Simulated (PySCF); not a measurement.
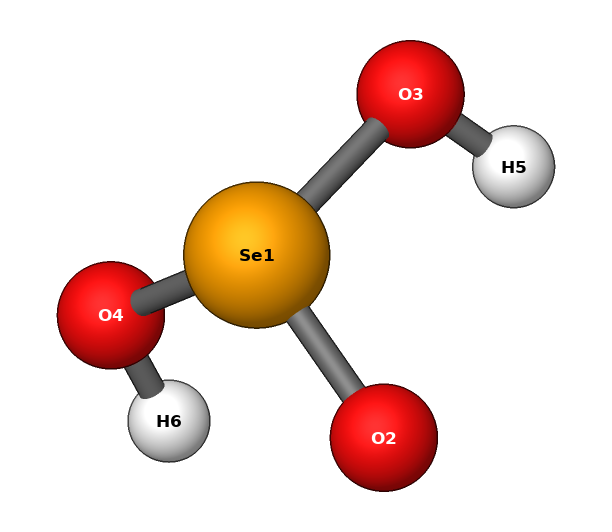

The questions are on Mulliken charges. The geometry was computed by an optimisation with B3LYP/def2-SVP. Properties computed with RKS-based B3LYP, Se def2-SVP, O def2-SVP, H def2-SVP; non-relativistic; density fitting (PySCF 2.14.0).

Give the Mulliken charges atom by atom.

```json
{"atom": "Se1", "value (e)": "1.01"}
{"atom": "O2", "value (e)": "−0.55"}
{"atom": "O3", "value (e)": "−0.41"}
{"atom": "O4", "value (e)": "−0.41"}
{"atom": "H5", "value (e)": "0.18"}
{"atom": "H6", "value (e)": "0.19"}
```

Mulliken values depend strongly on the basis set and can even reverse the polarity of a bond.

The PySCF run behind this (6 atoms in its input) took 34 s of wall time on 4 threads (processor not recorded).
